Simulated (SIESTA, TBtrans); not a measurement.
# 6 layers of LiF(001) between Fe(100) leads (relaxed at zero bias, lead layers held): electron transport, part 2 of 5

Which level of theory is enough for the transmission of 6 layers of LiF(001) between Fe(100) leads (relaxed at zero bias, lead layers held)? The current runs along the third cell vector; the first and last atoms are layers of the leads.

SIESTA 5.4.2 and TBtrans 5.4.2; PBE, numerical atomic orbitals (DZP), PseudoDojo norm-conserving files converted to PSML; other levels are named step by step (the session's first sound run).

So far. Step 2 (Relaxation with the leads held): The path lists 5 of the run's 6 geometries; the energy of the last one is missing from the table. From the first geometry to the last the energy changes by -0.0738 eV.

**3. The electrode**

This step: PBE, numerical atomic orbitals (DZP), PseudoDojo norm-conserving files converted to PSML; periodic bulk run (SIESTA 5.4.2).

System of this step: principal layer of the lead. The cell holds 6 atoms: 6 Fe. Its edges and angles: a = 2.830 Å, b = 2.830 Å, c = 8.490 Å, α = 90.0°, β = 90.0°, γ = 90.0°. The structure's axis is c.

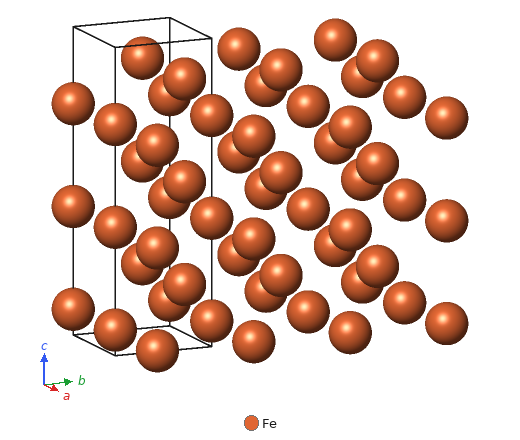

The cell of this step (iron orange). 2×3×1 cells are drawn. Some periodic images of atoms are drawn too.

The half-infinite leads enter through self-energies, which come from the Hamiltonian of one bulk principal layer. This run also gives the lead's Fermi level, to which the junction is matched.

Input file ELEC.fdf:

```
SystemLabel ELEC
NumberOfAtoms 6
NumberOfSpecies 3
%block ChemicalSpeciesLabel
  1 26 Fe
  2 9 F
  3 3 Li
%endblock ChemicalSpeciesLabel
LatticeConstant 1.0 Ang
%block LatticeVectors
  2.830000 0.000000 0.000000
  0.000000 2.830000 0.000000
  0.000000 0.000000 8.490000
%endblock LatticeVectors
AtomicCoordinatesFormat Ang
%block AtomicCoordinatesAndAtomicSpecies
  0.000000 0.000000 0.707500 1
  1.415000 1.415000 2.122500 1
  0.000000 0.000000 3.537500 1
  1.415000 1.415000 4.952500 1
  0.000000 0.000000 6.367500 1
  1.415000 1.415000 7.782500 1
%endblock AtomicCoordinatesAndAtomicSpecies
%block DM.InitSpin
  1 2.50
  2 2.50
  3 2.50
  4 2.50
  5 2.50
  6 2.50
%endblock DM.InitSpin
XC.Functional GGA
XC.Authors PBE
PAO.BasisSize DZP
PAO.EnergyShift 0.01 Ry
PAO.SplitNorm 0.15
Mesh.Cutoff 300 Ry
ElectronicTemperature 300 K
Spin polarized
MaxSCFIterations 200
SCF.MustConverge true
SCF.DM.Tolerance 0.0001
SCF.H.Tolerance 0.001 eV
SCF.Mixer.Method Pulay
SCF.Mixer.Weight 0.05
SCF.Mixer.History 10
WriteMullikenPop 1
PAO.Polarization.NonPerturbative true
%block kgrid.MonkhorstPack
  10 0 0 0.0
  0 10 0 0.0
  0 0 12 0.0
%endblock kgrid.MonkhorstPack
Diag.ParallelOverK true
TS.HS.Save true
TS.DE.Save true
```

The run is started by

```console
$ OMP_NUM_THREADS=1 mpirun -n 4 siesta ELEC.fdf > periodic.lead.out
```

Output:

```text
[set-up: chosen lines alone; mixer, timer, moment and ruler lines and repeats of a warning are left out throughout]
                           *  WELCOME TO SIESTA  *
reinit: Reading from file ELEC.fdf
reinit: System Label: ELEC
Semicore shell(s) with  8 electrons included in the valence for Fe
Semicore shell(s) with  2 electrons included in the valence for Li
%block PAO.Basis                 # Define Basis set
# WARNING: This information might be incomplete!
Fe                    5                    # Species label, number of l-shells
 n=3   0   1                         # n, l, Nzeta
   2.379
   1.000
 n=4   0   2                         # n, l, Nzeta
   6.575      4.796
   1.000      1.000
 n=3   1   1                         # n, l, Nzeta
   2.635
   1.000
 n=4   1   1                         # n, l, Nzeta
   6.575
   1.000
 n=3   2   2                         # n, l, Nzeta
   4.098      2.575
   1.000      1.000
F                     3                    # Species label, number of l-shells
 n=2   0   2                         # n, l, Nzeta
   3.215      2.050
   1.000      1.000
 n=2   1   2                         # n, l, Nzeta
   3.929      2.489
   1.000      1.000
 n=3   2   1                         # n, l, Nzeta
   3.929
   1.000
Li                    3                    # Species label, number of l-shells
 n=1   0   1                         # n, l, Nzeta
   2.447
   1.000
 n=2   0   2                         # n, l, Nzeta
   8.986      6.783
   1.000      1.000
 n=2   1   1                         # n, l, Nzeta
   8.986
   1.000
%endblock PAO.Basis
siesta: System type = bulk
initatomlists: Number of atoms, orbitals, and projectors:      6   114   108
redata: Spin configuration                          = collinear
redata: Mesh Cutoff                                 =   300.0000 Ry
redata: Max. number of SCF Iter                     =      200
Total number of electrons:    96.000000
siesta: k-grid: Number of k-points = 660
Attempting to read DM from file... Failed...
InitMesh: MESH = 30 x 30 x 90 = 81000
InitMesh: Mesh cutoff (required, used) =   300.000   310.579 Ry
[...]
iscf     Eharris(eV)        E_KS(eV)     FreeEng(eV)     dDmax    Ef(eV) dHmax(eV)
   scf:    1   -20381.368298   -20440.048893   -20440.059982  0.475369 -2.209516 11.373366
   scf:    2   -20449.030951   -20444.652220   -20444.663832  0.043651 -2.574338  9.788418
   scf:    3   -20460.742463   -20457.815958   -20457.829180  0.236741 -4.831752  0.725207
   scf:    4   -20457.658562   -20457.832666   -20457.846517  0.024425 -4.557237  0.845384
   scf:    5   -20458.079377   -20457.949096   -20457.963092  0.040020 -4.646375  0.310153
   scf:    6   -20457.978146   -20457.968395   -20457.982692  0.007377 -4.706254  0.057477
   scf:    7   -20457.971244   -20457.969821   -20457.984120  0.006964 -4.715805  0.030368
   scf:    8   -20457.968798   -20457.969661   -20457.984009  0.001794 -4.732223  0.047892
   scf:    9   -20457.970149   -20457.970004   -20457.984333  0.000801 -4.723089  0.004261
   scf:   10   -20457.970005   -20457.970004   -20457.984333  0.000055 -4.722985  0.003938
   scf:   11   -20457.969986   -20457.969996   -20457.984327  0.000164 -4.723678  0.007898
   scf:   12   -20457.970039   -20457.970021   -20457.984336  0.000212 -4.721644  0.001586
   scf:   13   -20457.970009   -20457.970016   -20457.984332  0.000209 -4.723428  0.004459
   scf:   14   -20457.970027   -20457.970022   -20457.984336  0.000182 -4.722310  0.000345
   scf:   15   -20457.970022   -20457.970022   -20457.984336  0.000004 -4.722329  0.000366
SCF Convergence by DM+H criterion
max |DM_out - DM_in|         :     0.0000037470
max |H_out - H_in|      (eV) :     0.0003657904
SCF cycle converged after 15 iterations
[...]
siesta: E_KS(eV) =           -20457.9700
[...]
Max    0.000000    constrained
[...]
siesta: Final energy (eV):
siesta:  Band Struct. =   -3498.850355
siesta:       Kinetic =    9405.909845
siesta:       Hartree =    4999.232672
siesta:         Edftu =       0.000000
siesta:       Eso     =       0.000000
siesta:    Ext. field =       0.000000
siesta:         Exch. =   -2746.903527
siesta:         Corr. =    -157.600973
siesta:     Bulk bias =       0.000000
siesta:   Exch.-corr. =   -2904.504501
siesta:  Ion-electron =  -19987.066088
siesta:       Ion-ion =  -11971.541950
siesta:       Ekinion =       0.000000
siesta: D3 dispersion =       0.000000
siesta:         Total =  -20457.970022
siesta:         Fermi =      -4.722329
[...]
WARNING: BASIS_ENTHALPY and BASIS_HARRIS_ENTHALPY files are deprecated. They will be removed in future releases.
[...]
Mulliken Atomic Populations:
Atom #   charge [q] valence [e]      Sz [e]  Species
     1     0.000000   16.000000    2.231032  Fe
     2    -0.000000   16.000000    2.231032  Fe
     3     0.000000   16.000000    2.231032  Fe
     4    -0.000000   16.000000    2.231032  Fe
     5     0.000000   16.000000    2.231032  Fe
     6    -0.000000   16.000000    2.231032  Fe
-------------------------------------------
 Total     0.000000               13.386195
[...]
Job completed
Job completed
```

Run time: 57 s. Hardware: 4 MPI ranks of Arm Neoverse V2, shared host; peak memory 0.77 GiB.

This step gave:

```yaml
free_energy: -20457.9843 eV
fermi_energy: -4.722 eV
orbitals: 114
largest_coupling_past_the_next_principal_layer: 0 eV
```

Mulliken moment by atom:

```csv
atom,Mulliken moment (μB)
Fe1,2.23
Fe2,2.23
Fe3,2.23
Fe4,2.23
Fe5,2.23
Fe6,2.23
```

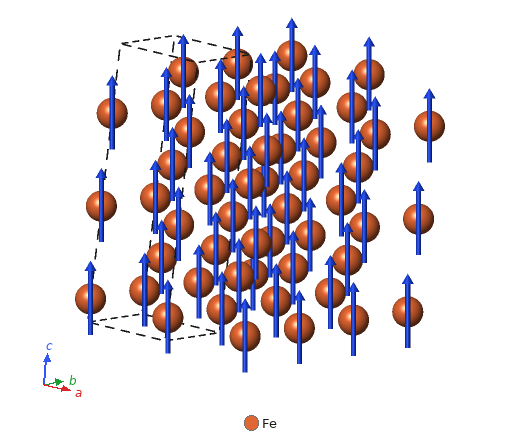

Mulliken moment as arrows, the longest 2.23 μB. Up and down stand for the sign. Arrows give size and sign along the axis of quantisation, drawn up and down the page. 2×3×1 cells are drawn. Some periodic images of atoms are drawn too.

SIESTA lists orbital radii in bohr. The longest on the lead's atoms, 6.58 bohr, is 3.48 Å, so two such orbitals overlap up to 6.96 Å; the nearest atoms of layers two apart are 10.11 Å apart. The projectors of the pseudopotentials let the Hamiltonian reach a little farther than the overlap.

The open system couples each principal layer to its neighbours alone. The stored Hamiltonian has no element past the next layer.

[end of part 2 of 5]

[Logs are printed without paths, hosts, clocks, repeated set-up lines and the standing remarks that a program may print on its own settings, such as how far it seeks lower states.]

[Hosts, paths, dates, database ids (printed as entryN), source tags and the programs' standing remarks are cut or masked in the printed files.]

[The hand estimate by Mott's formula is printed only where it lies within 25 % of the full integral.]
